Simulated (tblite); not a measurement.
CH6Ge2O2: geometry relaxation (part 2 of 2)

Continued. System: CH6Ge2O2, multiplicity 3, SMILES C[O][Ge][O][GeH3]. Method: GFN2-xTB geometry optimisation, gas phase (tblite 0.8.0). 

Geometry of the input (Å):
```
Ge -0.2240  -0.2808  -0.8825
O  0.4195  -1.9963  -0.4904
Ge -0.3575  -3.2153  0.6523
O  -0.7388  1.4994  -0.9485
C  -1.9670  1.9796  -0.5195
H  -1.2138  -2.4602  1.6623
H  -1.2274  -4.1765  -0.1367
H  0.7074  -3.9947  1.3872
H  -1.9693  1.9849  0.5408
H  -2.7293  1.3789  -0.8477
H  -2.0950  2.9614  -0.8644
```

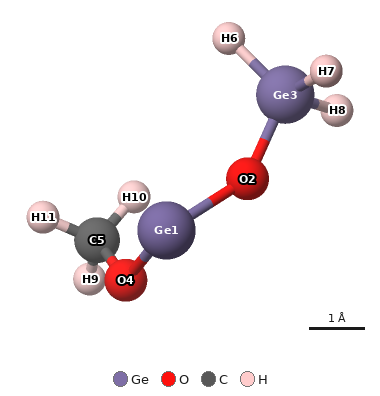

Figure 1. The geometry at step 171 of the log (ball-and-stick view, seen at an oblique angle; atoms are numbered from 1 in the order of the input).

### Trajectory as extended XYZ, continued
```
11
Properties=species:S:1:pos:R:3:forces:R:3 step=90 energy=-465.77561
Ge   -0.2542   -0.4204   -1.5872    0.0020   0.0110   0.0180
O     0.2564   -1.7036   -0.2423    0.0360   0.0750  -0.0230
Ge   -0.5132   -2.9687    0.6053   -0.0110  -0.0430   0.0110
O    -0.5844    1.2438   -0.6684   -0.0240  -0.0330  -0.0180
C    -1.8245    1.7549   -0.3624   -0.0120   0.0220  -0.0010
H    -1.6521   -2.4811    1.4569   -0.0340   0.0150  -0.0120
H    -0.9904   -4.0116   -0.3676    0.0020  -0.0380   0.0380
H     0.6241   -3.4770    1.4500    0.0010  -0.0170  -0.0290
H    -1.7029    2.2865    0.5950   -0.0460   0.0060  -0.0540
H    -2.5917    0.9822   -0.2065    0.0810   0.0530  -0.0060
H    -2.1625    2.4754   -1.1200    0.0060  -0.0500   0.0770
11
Properties=species:S:1:pos:R:3:forces:R:3 step=108 energy=-465.78880
Ge   -0.1851   -0.3664   -1.6243    0.0180  -0.0560  -0.0310
O     0.1967   -1.6154   -0.2081    0.0170   0.0330  -0.0090
Ge   -0.5873   -2.9191    0.5688    0.0210  -0.0630  -0.1040
O    -0.5277    1.3272   -0.7809    0.0090   0.0120   0.0100
C    -1.7686    1.6829   -0.3043   -0.0180   0.0000  -0.0010
H    -1.8598   -2.4728    1.2327   -0.0190  -0.0270   0.0190
H    -0.8594   -4.0246   -0.4214   -0.0260   0.0380   0.0400
H     0.4710   -3.3662    1.5366   -0.0010   0.0240   0.0460
H    -1.5808    2.4760    0.4362   -0.0590  -0.0180  -0.0260
H    -2.2838    0.8605    0.2110    0.0330   0.0690  -0.0130
H    -2.4105    2.0981   -1.0935    0.0240  -0.0110   0.0690
11
Properties=species:S:1:pos:R:3:forces:R:3 step=117 energy=-465.79477
Ge   -0.1509   -0.3566   -1.6500   -0.0140   0.0220  -0.0140
O     0.1743   -1.5938   -0.2224   -0.0040  -0.0190   0.0130
Ge   -0.6106   -2.9073    0.5417   -0.0010   0.0130   0.0280
O    -0.5135    1.3498   -0.8050    0.0090   0.0050  -0.0290
C    -1.7446    1.6587   -0.2791   -0.0110  -0.0030   0.0260
H    -1.9248   -2.4925    1.1519    0.0080  -0.0080  -0.0140
H    -0.8244   -4.0315   -0.4335    0.0080  -0.0090   0.0010
H     0.4058   -3.2890    1.5838   -0.0120   0.0030  -0.0130
H    -1.5801    2.5418    0.3579   -0.0200  -0.0140  -0.0120
H    -2.1500    0.8613    0.3561    0.0000   0.0170   0.0010
H    -2.4763    1.9394   -1.0485    0.0350  -0.0080   0.0140
11
Properties=species:S:1:pos:R:3:forces:R:3 step=126 energy=-465.79752
Ge   -0.1366   -0.3262   -1.6936    0.0010   0.0010   0.0430
O     0.1307   -1.5737   -0.2545   -0.0200   0.0030  -0.0100
Ge   -0.6477   -2.8856    0.5144    0.0150   0.0090   0.0100
O    -0.4908    1.3769   -0.8229    0.0050  -0.0170  -0.0210
C    -1.7073    1.6276   -0.2380    0.0110  -0.0240  -0.0150
H    -2.0096   -2.5096    1.0379   -0.0020   0.0000  -0.0180
H    -0.7509   -4.0558   -0.4235    0.0010  -0.0070  -0.0050
H     0.3193   -3.1867    1.6270    0.0020   0.0040   0.0010
H    -1.6114    2.6046    0.2544    0.0260   0.0610   0.0240
H    -1.9759    0.8892    0.5252    0.0040  -0.0410   0.0180
H    -2.5151    1.7196   -0.9736   -0.0420   0.0100  -0.0260
11
Properties=species:S:1:pos:R:3:forces:R:3 step=144 energy=-465.79928
Ge   -0.1489   -0.3372   -1.7018   -0.0110   0.0030   0.0070
O     0.1102   -1.5476   -0.2328   -0.0120  -0.0020   0.0010
Ge   -0.6640   -2.8818    0.5030    0.0170   0.0060  -0.0040
O    -0.5080    1.3932   -0.8880    0.0050   0.0090   0.0040
C    -1.6844    1.6228   -0.2187   -0.0060  -0.0080   0.0010
H    -2.0697   -2.5491    0.9265   -0.0100  -0.0020  -0.0030
H    -0.6619   -4.0589   -0.4316    0.0020  -0.0090  -0.0040
H     0.2394   -3.1430    1.6766    0.0010   0.0120   0.0050
H    -1.6162    2.6499    0.1720    0.0130  -0.0200  -0.0110
H    -1.8310    0.9415    0.6272    0.0040  -0.0080   0.0120
H    -2.5607    1.5905   -0.8796   -0.0040   0.0180  -0.0090
11
Properties=species:S:1:pos:R:3:forces:R:3 step=153 energy=-465.80226
Ge   -0.1942   -0.3414   -1.7622   -0.0260   0.0220  -0.0280
O     0.0660   -1.5577   -0.3144   -0.0160  -0.0140   0.0190
Ge   -0.6870   -2.8734    0.4736    0.0340  -0.0240  -0.0220
O    -0.5142    1.3819   -0.9125    0.0030  -0.0190   0.0220
C    -1.6528    1.6041   -0.1779    0.0400   0.0100  -0.0770
H    -2.1420   -2.6126    0.7536   -0.0370  -0.0020  -0.0130
H    -0.5117   -4.1305   -0.3355    0.0030   0.0390   0.0300
H     0.1152   -2.9241    1.7436    0.0190  -0.0220   0.0240
H    -1.5659    2.6354    0.1896   -0.0010   0.0580   0.0530
H    -1.7448    0.9337    0.6837    0.0050  -0.0260  -0.0070
H    -2.5639    1.5649   -0.7888   -0.0240  -0.0210   0.0000
11
Properties=species:S:1:pos:R:3:forces:R:3 step=171 energy=-465.81004
Ge   -0.3579   -0.3704   -1.8644   -0.0050  -0.0040   0.0120
O    -0.0865   -1.5242   -0.3628   -0.0040  -0.0050   0.0020
Ge   -0.6913   -2.8745    0.4833   -0.0040  -0.0020  -0.0030
O    -0.5470    1.3714   -1.0075    0.0030  -0.0030  -0.0010
C    -1.6072    1.6093   -0.1718   -0.0020   0.0070  -0.0020
H    -2.1942   -2.8422    0.6059    0.0070  -0.0050   0.0000
H    -0.2293   -4.1379   -0.1843    0.0050  -0.0020   0.0030
H    -0.0314   -2.6960    1.8268   -0.0030   0.0030  -0.0150
H    -1.3706    2.5500    0.3483    0.0050   0.0120   0.0070
H    -1.7299    0.8313    0.5914    0.0000   0.0060   0.0060
H    -2.5500    1.7636   -0.7120   -0.0040  -0.0060  -0.0120
11
Properties=species:S:1:pos:R:3:forces:R:3 step=180 energy=-465.81140
Ge   -0.4389   -0.3786   -1.8988   -0.0070  -0.0090   0.0030
O    -0.1799   -1.5242   -0.3901   -0.0090   0.0020  -0.0070
Ge   -0.7010   -2.8950    0.4736    0.0130   0.0210   0.0200
O    -0.5641    1.3724   -1.0441    0.0390  -0.0050   0.0050
C    -1.5765    1.6262   -0.1570   -0.0070   0.0110  -0.0120
H    -2.2032   -3.0169    0.5117   -0.0010  -0.0020  -0.0110
H    -0.0594   -4.1233   -0.0984    0.0050  -0.0290  -0.0190
H    -0.1563   -2.5859    1.8446   -0.0010  -0.0020   0.0110
H    -1.3117    2.5728    0.3382    0.0020   0.0300  -0.0160
H    -1.6595    0.8631    0.6243   -0.0010  -0.0380   0.0270
H    -2.5448    1.7698   -0.6513   -0.0340   0.0210   0.0000
11
Properties=species:S:1:pos:R:3:forces:R:3 step=198 energy=-465.81602
Ge   -0.7712   -0.4531   -1.8808    0.0200   0.0250   0.0500
O    -0.5122   -1.5106   -0.2971   -0.0260  -0.1020   0.0030
Ge   -0.6599   -3.0151    0.4818   -0.0080  -0.0180  -0.0440
O    -0.6328    1.3433   -1.1282   -0.0700  -0.0050   0.0300
C    -1.5122    1.7593   -0.1594    0.0260   0.0210  -0.0420
H    -2.0404   -3.6028    0.2754    0.0810   0.0490   0.0280
H     0.4073   -3.9744    0.0099   -0.0500   0.0820   0.0200
H    -0.4489   -2.6110    1.9217   -0.0080  -0.0270  -0.0300
H    -1.1933    2.7768    0.1170   -0.0010  -0.0220  -0.0050
H    -1.4865    1.1302    0.7346    0.0380  -0.0250   0.0440
H    -2.5452    1.8378   -0.5220   -0.0020   0.0220  -0.0550
11
Properties=species:S:1:pos:R:3:forces:R:3 step=207 energy=-465.82639
Ge   -0.9977   -0.4961   -1.7122    0.0140  -0.0410   0.0090
O    -0.7746   -1.5844   -0.1378   -0.0060   0.0440  -0.0450
Ge   -0.6010   -3.1554    0.4754    0.0420   0.0290   0.0530
O    -0.6432    1.2851   -1.0527    0.0520  -0.0510  -0.0210
C    -1.5089    1.9152   -0.1942   -0.0730  -0.1470   0.0630
H    -1.8644   -3.9303    0.2520   -0.0870  -0.0550   0.0040
H     0.5763   -3.8614   -0.1330    0.0470   0.0020  -0.0030
H    -0.3882   -2.8687    1.9413   -0.0020  -0.0170  -0.0290
H    -1.0691    2.8922    0.0153    0.1230   0.2250   0.0520
H    -1.6411    1.3803    0.7535    0.0160  -0.0140  -0.0520
H    -2.4834    2.1036   -0.6549   -0.1270   0.0240  -0.0300
11
Properties=species:S:1:pos:R:3:forces:R:3 step=225 energy=-465.84059
Ge   -1.4849   -0.6190   -1.6468    0.0080   0.0110   0.0010
O    -1.2330   -1.6797   -0.0676   -0.0080   0.0210  -0.0090
Ge   -0.6272   -3.1509    0.5345   -0.0200  -0.0290   0.0220
O    -0.7465    1.1086   -1.1675   -0.0220   0.0050   0.0070
C    -1.3565    1.9537   -0.2712   -0.0180  -0.0040  -0.0050
H    -1.6041   -4.2555    0.2287    0.0130   0.0140   0.0090
H     0.7448   -3.4706    0.0122    0.0150   0.0010  -0.0040
H    -0.6064   -2.8575    2.0149   -0.0010  -0.0090  -0.0150
H    -0.6383    2.7684   -0.0923   -0.0040  -0.0110   0.0020
H    -1.5751    1.4699    0.6869    0.0050   0.0180  -0.0180
H    -2.2671    2.4132   -0.6800    0.0320  -0.0180   0.0120
11
Properties=species:S:1:pos:R:3:forces:R:3 step=230 energy=-465.84096
Ge   -1.5485   -0.6362   -1.6292    0.0000   0.0000   0.0000
O    -1.2798   -1.6880   -0.0466    0.0000  -0.0010   0.0000
Ge   -0.6212   -3.1424    0.5475   -0.0020  -0.0010   0.0000
O    -0.7751    1.0831   -1.1873   -0.0020   0.0020   0.0020
C    -1.3469    1.9512   -0.2882    0.0020   0.0010   0.0000
H    -1.5499   -4.2810    0.2241    0.0010   0.0020   0.0010
H     0.7681   -3.4013    0.0356    0.0010   0.0010  -0.0010
H    -0.6265   -2.8645    2.0298    0.0000   0.0000   0.0000
H    -0.5988    2.7407   -0.1196   -0.0030  -0.0030   0.0000
H    -1.5704    1.4805    0.6747    0.0010   0.0020  -0.0030
H    -2.2448    2.4387   -0.6892    0.0030  -0.0020   0.0010
```

### Summary

- outcome: converged
- total energy: −465.8410 eV
- hardware: 1 CPU thread, shared host
- wall time: 3.5 s
- peak memory: 0.17 GiB

Hardware: one thread of Arm Neoverse V1. The machine was shared with other jobs.
